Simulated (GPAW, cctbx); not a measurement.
# How far are the atoms of AlCdPb from free atoms?

Question: by how much does bonding change the X-ray structure factors of AlCdPb, how firmly does DFT give the change, and what does a routine refinement make of it?

The cell comes from substitution in a known structure type and wasn't matched to any measured phase. All numbers below are calculated.

**1. Find the equilibrium geometry**

The density hangs on the geometry, so cell and atoms are relaxed first, with the symmetry held. The cutoff is set higher than for the density because stress converges slowly with plane waves.

Settings: GPAW 26.7.0, PBE, 570 eV, 5×3×3 k-points (along the axes of the calculation cell), Fermi–Dirac width 0.1 eV, BFGS to 0.03 eV/Å.

```text
cell
1.0
     0.000000000    0.000000000    4.335000000
     7.676000000    0.000000000    0.000000000
    -3.838000000    6.647610999    0.000000000
Pb Cd Al
3 3 3
Direct
0.500000000 0.000000000 0.572800000
0.500000000 0.572800000 0.000000000
0.500000000 0.427200000 0.427200000
0.500000000 0.000000000 0.000000000
0.000000000 0.333333333 0.666666667
0.000000000 0.666666667 0.333333333
0.000000000 0.000000000 0.225200000
0.000000000 0.225200000 0.000000000
0.000000000 0.774800000 0.774800000
```

```console
$ OMP_NUM_THREADS=1 mpirun -n 4 gpaw python run.py > gpaw.log
```

```text
BFGS:    0      -23.982066        0.480517
BFGS:    1      -23.995530        0.447120
BFGS:    2      -24.124216        0.218694
BFGS:    3      -24.132376        0.195989
...
BFGS:    7      -24.158752        0.087229
BFGS:    8      -24.162732        0.034530
BFGS:    9      -24.162978        0.025542
cell  4.3703 7.6717 7.6717  120.00 90.00 90.00
volume 222.749 A^3, largest force 0.004 eV/A, largest stress 0.17 GPa
```

After 9 steps the volume has changed by +0.7 % and the energy by -0.181 eV; the largest stress left is 0.17 GPa. It took 2.9 min on 4 cores of Intel(R) Xeon(R) Platinum 8488C (Sapphire Rapids) (shared host), peak memory 1.2 GiB.

Relaxed structure: P-62m (no. 189), a = 7.6717 Å, b = 7.6717 Å, c = 4.3703 Å, α = 90.00°, β = 90.00°, γ = 120.00°.

| atom | mult. | x | y | z |
| --- | --- | --- | --- | --- |
| Pb1 | 3 | 0 | 0.5965 | 1/2 |
| Cd1 | 1 | 0 | 0 | 1/2 |
| Cd2 | 2 | 1/3 | 2/3 | 0 |
| Al1 | 3 | 0 | 0.2428 | 0 |

**2. Density and charge transfer**

X-rays see the whole electron density, so the PAW density is rebuilt with its core regions. Subtracting spherical free atoms from the same code cancels the cores and leaves the deformation density Δρ, the part due to bonding.

Settings: PBE, 450 eV, 5×4×4 k-points (along the axes of the calculation cell), Fermi–Dirac width 0.1 eV; primitive cell of 9 atoms.

```console
$ OMP_NUM_THREADS=1 mpirun -n 4 gpaw python run.py > gpaw.log
```

```text
|iter:   1|       0s |  -24.434925 | -0.10 |       |
|iter:   2|       1s |  -24.304576 | -1.65 | -1.41 |
|iter:   3|       2s |  -23.810584 | -1.51 | -1.45 |
...
|iter:   9|      10s |  -23.775655c| -6.23 | -4.27c|
|iter:  10|      11s |  -23.775653c| -6.79 | -4.73c|
|iter:  11|      12s |  -23.775654c| -7.54c| -5.15c|
```

```text
grid (48, 80, 80)  electrons 429.000  moved by bonding 1.243 e
deformation density beyond 0.5 A of the nuclei: max 0.033, min -0.073 e/A^3
atom        x       y       z   Voronoi charge  moment
Pb1    0.5000  0.0000  0.5964      0.025       0.00
Pb2    0.5000  0.5964  0.0000      0.025       0.00
Pb3    0.5000  0.4036  0.4036      0.025       0.00
Cd4    0.5000  0.0000  0.0000      0.037       0.00
Cd5    0.0000  0.3333  0.6667      0.065       0.00
Cd6    0.0000  0.6667  0.3333      0.065       0.00
Al7    0.0000  0.0000  0.2428     -0.081       0.00
Al8    0.0000  0.2428  0.0000     -0.081       0.00
Al9    0.0000  0.7572  0.7572     -0.081       0.00
mean inner potential of superposed free atoms 18.011 V
total magnetic moment 0.000 muB
```

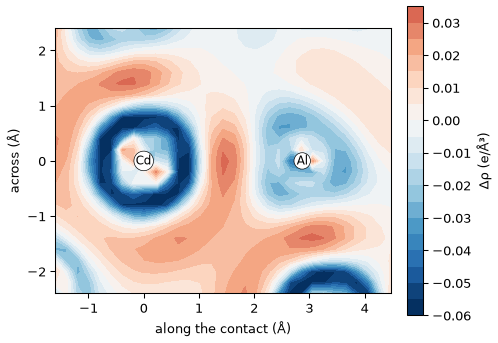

Deformation density in a plane through the shortest contact of the Cd atom at the origin; red gains electrons, blue loses them.

Al gains most (-0.08 e) and Cd loses most (+0.06 e), in averages over each element's sites, which isn't the order of electronegativity: valence and coordination count too, and Voronoi cells cut space at the midplane whatever the atoms' sizes. Along the shortest contact from the Cd atom at the map's origin, Cd–Al at 2.87 Å, Δρ is +0.03 e/Å³ at the midpoint: little piles up between the atoms, as is usual in a metallic crystal, which this run finds. At the midpoints of other shortest contacts it is +0.01 (Pb–Cd, 3.10 Å) and +0.01 (Al–Al, 3.23 Å) e/Å³. Point values carry grid noise of about 0.01 e/Å³. The run needed 11 iterations, 23 s.

**3. From the density to structure factors**

The Fourier components of Δρ, added to those of the free atoms, give the static X-ray structure factors; the Mott–Bethe relation turns them into the Fourier components V of the potential that fast electrons feel.

```text
static structure factors of the conventional cell: F in electrons, V (Mott-Bethe) in volts
   h  k  l      d  |F| table  |F| free   |F| DFT   change   |V| free  |V| DFT  change %
   1  0  0  6.6439    38.152    38.092    38.017   -0.074     0.486    0.553     13.9
   0  0  1  4.3703   152.920   152.585   152.498   -0.088     2.521    2.555      1.4
   1  1  0  3.8359   137.997   137.834   137.753   -0.081     3.054    3.090      1.2
   1  0  1  3.6512    26.024    26.067    25.913   -0.153     0.814    0.856      5.2
   2  0  0  3.3219   115.318   115.206   115.224    0.019     2.608    2.603     -0.2
   1  1  1  2.8829   208.452   208.360   208.227   -0.132     5.655    5.678      0.4
   2  0  1  2.6447   208.315   208.197   207.870   -0.327     5.797    5.844      0.8
   2  1  0  2.5112   115.002   114.979   114.764   -0.215     3.310    3.338      0.9
   3  0  0  2.2146   219.098   218.896   218.435   -0.462     5.726    5.773      0.8
   0  0  2  2.1852   339.516   339.276   338.679   -0.597     8.815    8.874      0.7
   2  1  1  2.1773    99.172    99.079    98.951   -0.127     2.490    2.511      0.9
   1  0  2  2.0758    33.299    33.294    33.440    0.146     0.473    0.460     -2.7
   3  0  1  1.9755    55.248    55.291    55.313    0.022     0.750    0.748     -0.2
   2  2  0  1.9179   124.839   124.702   124.643   -0.059     2.994    2.999      0.2
```

The largest X-ray change is -0.60 e on 002, 0.2 % of |F|. For electrons V goes as (Z − F)/g², so a change of F counts against Z − F, which is small at low angle and wherever the atoms' terms cancel: |V| of 100 moves by +13.9 % (0.49 to 0.55 V) against -0.2 % in |F|. The tabulated Hartree–Fock atoms differ from the free DFT atoms by up to 0.33 e, so the choice of reference atom matters too.

**4. How cheap can the run be?**

Cutoff and k-mesh: one is changed at a time, to find what the result needs.

```csv
run,ΔF 002 (e),ΔF 300 (e),ΔF 201 (e),q(Al) (e),moved (e),time
450 eV 5×4×4,-0.597,-0.462,-0.327,-0.081,1.243,23 s
250 eV 5×4×4,-0.613,-0.478,-0.345,-0.082,1.527,11 s
350 eV 5×4×4,-0.607,-0.470,-0.335,-0.081,1.269,17 s
750 eV 5×4×4,-0.593,-0.460,-0.328,-0.080,1.250,40 s
450 eV 2×1×1,-0.443,-0.677,-0.148,-0.115,1.336,12 s
450 eV 3×2×2,-0.623,-0.467,-0.327,-0.078,1.271,16 s
```

Within 0.01 e of the base on all three: 750 eV 5×4×4. The largest error, 0.215 e, comes with 450 eV 2×1×1. The moved charge is off by up to 23 % among these runs. Times are from shared hosts.

**5. Refining ordinary atoms against data with bonding**

Routine crystallography fits spherical atoms. To see the bias, intensities are simulated from tabulated atoms plus the DFT change ΔF, so that bonding alone can misfit (14498 reflections of the full sphere, merged to the counts below, to 0.4 Å, 1 % proportional noise plus counting noise, assumed isotropic U as listed, Δρ smeared by the mean U) and refined with cctbx over different ranges.

| range | data | R1 | GooF | U Pb1 (true 0.0046) | U Cd1 (true 0.0057) | U Cd2 (true 0.0057) | U Al1 (true 0.0088) | largest shift (Å) | Δρ max, min (e/Å³) |
| --- | --- | --- | --- | --- | --- | --- | --- | --- | --- |
| all data | 1381 | 0.0041 | 0.94 | 0.0046 | 0.0057 | 0.0057 | 0.0088 | 0.0008 | 0.40, -0.53 |
| low resolution, d > 0.84 | 171 | 0.0025 | 0.90 | 0.0046 | 0.0057 | 0.0056 | 0.0087 | 0.0005 | 0.14, -0.14 |
| high order, d < 0.75 | 1145 | 0.0047 | 0.94 | 0.0046 | 0.0057 | 0.0057 | 0.0088 | 0.0016 | 0.35, -0.48 |
| occupancies free, d > 0.7 | 284 | 0.0027 | 0.95 | 0.0047 | 0.0058 | 0.0057 | 0.0091 | 0.0002 | 0.16, -0.19 |

With all data GooF is 0.94, so at this noise the bonding hardly shows; the top residual peak, near noise level, lies 1.84 Å from Cd and 1.99 Å from Al. No U is off by more than 3 s.u. at low resolution. With Pb1 held at 1 and the scale free, the other occupancies refine to Cd1 1.001(0.002), Cd2 1.000(0.001) and Al1 1.000(0.004), within three s.u. of full.

**6. Answer**

Bonding moves 1.24 e in the primitive cell of AlCdPb and changes the structure factors of the conventional cell in the table above by at most 0.60 e (002, 0.2 %), and among reflections above 2 % of the strongest by up to 0.6 % (101). The shortest bond, Cd–Al, has Δρ = +0.03 e/Å³ at its midpoint, with no localised bond charge. Within 0.01 e of the base on all three: 750 eV 5×4×4. The largest error, 0.215 e, comes with 450 eV 2×1×1. The moved charge is off by up to 23 % among these runs. With all data GooF is 0.94, so at this noise the bonding hardly shows. Limits: static density, frozen cores, no spin–orbit coupling.

[Outputs are excerpts: Python notices, other lines and further rows are left out; steps that failed or that the build refused (PBEsol, TPSS) are not shown.]

[Logs are printed without paths, hosts, clocks, repeated set-up lines and the standing remarks that a program may print on its own settings, such as how far it seeks lower states.]
